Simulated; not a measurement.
CH7ClP2Si

The calculation's input:

```
crystal:
  periodic: [false, false, false]
  atoms:
    - { symbol: P, position_ang: [1.8044, 1.1706, 0.5395] }
    - { symbol: Si, position_ang: [0.0262, 0.2415, -0.4129] }
    - { symbol: P, position_ang: [-1.7758, 1.3326, 0.2886] }
    - { symbol: C, position_ang: [-0.0777, -1.5633, -0.1011] }
    - { symbol: Cl, position_ang: [-0.1223, -1.9186, 1.6411] }
    - { symbol: H, position_ang: [1.5909, 0.6611, 1.8424] }
    - { symbol: H, position_ang: [2.7497, 0.1842, 0.1751] }
    - { symbol: H, position_ang: [0.1315, 0.4995, -1.8707] }
    - { symbol: H, position_ang: [-2.6589, 0.91, -0.7315] }
    - { symbol: H, position_ang: [-1.4765, 2.5779, -0.3113] }
    - { symbol: H, position_ang: [-0.9765, -2.0017, -0.5444] }
    - { symbol: H, position_ang: [0.7849, -2.0938, -0.5146] }
basis:
  gaussian:
    orbitals: cc-pVDZ
hamiltonian:
  xc: lda
output:
  orbitals: {}
  forces: true
```

Launched as:

```sh
python
```

Not at a stationary point (largest force 1.7 eV/Å).

Level of theory: SCF LDA, Gaussian basis.

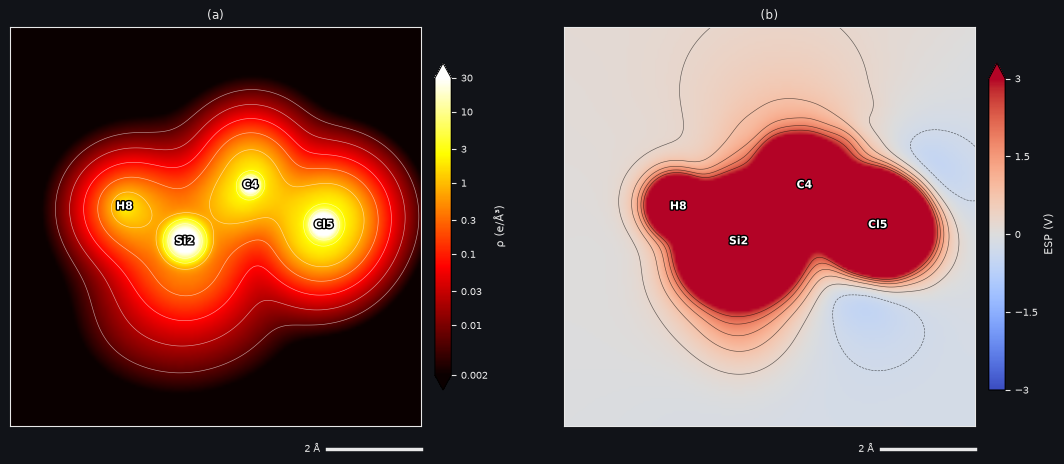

Figure 1. (a) electron density; (b) electrostatic potential on the plane of atoms C4, Si2 and H8.

Describe what can be read from this map.

The section cuts through Si, C, Cl and H sites. C–Cl (1.78 Å): ρ at the midpoint is about 1.3 e/Å³. C–Si (1.83 Å): ρ is about 0.97 e/Å³ halfway. Si–H (1.48 Å): ρ is about 0.74 e/Å³ halfway. In this plane, outside the dense part of the molecule, the potential is most negative (−0.5 V) near Cl5.

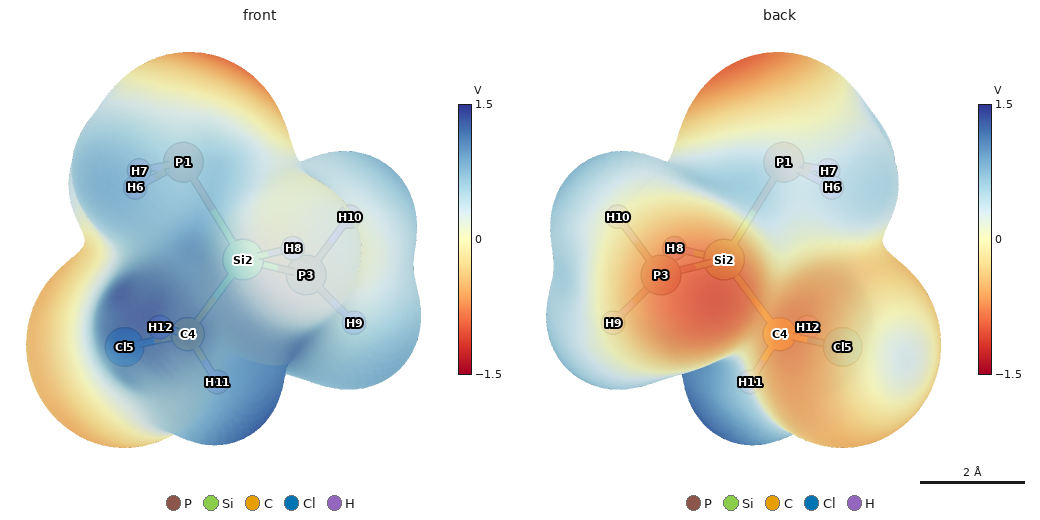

Figure 2. The molecular electrostatic potential painted on the density surface at 0.002 e/bohr³, seen from the front and from behind; red is negative and blue positive.

Which sites attract a positive test charge, and which a negative one?

A positive charge is drawn to the negative regions and a negative charge to the positive ones. The most negative region (about −1.0 V) lies over P3, the most positive (about +1.3 V) over H11 and H12. Cl5 shows a σ-hole: about +0.3 V at the tip opposite its bond, against about −0.4 V on its flanks.

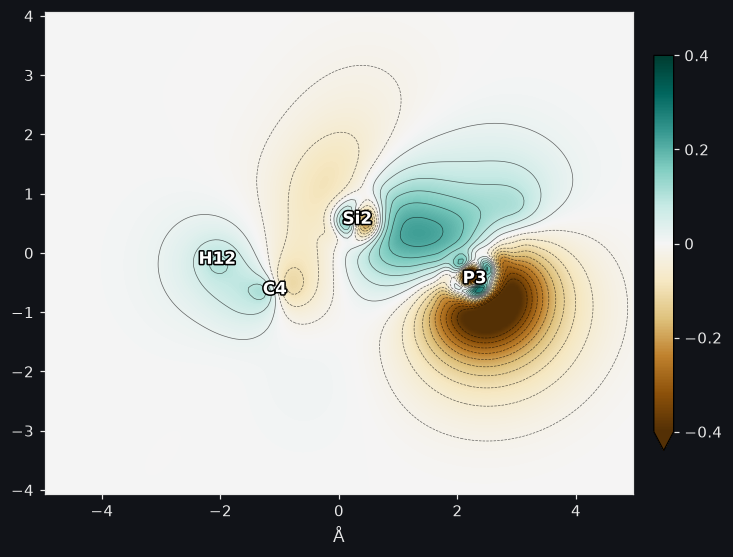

Figure 3. One frontier orbital on the plane of atoms Si2, C4 and H12 (values in Å⁻³ᐟ²; the overall sign is arbitrary).

Which orbital is it: HOMO or LUMO?

The HOMO, at −6.13 eV. Its weight (Hirshfeld) is mainly on P3 (about 65 %), Si2 (about 10 %) and P1 (about 10 %).

Cost: the run behind this (12 atoms in its input) needed 4.4 s on one thread of Arm Neoverse V1. The host was shared, and the program was a development build.
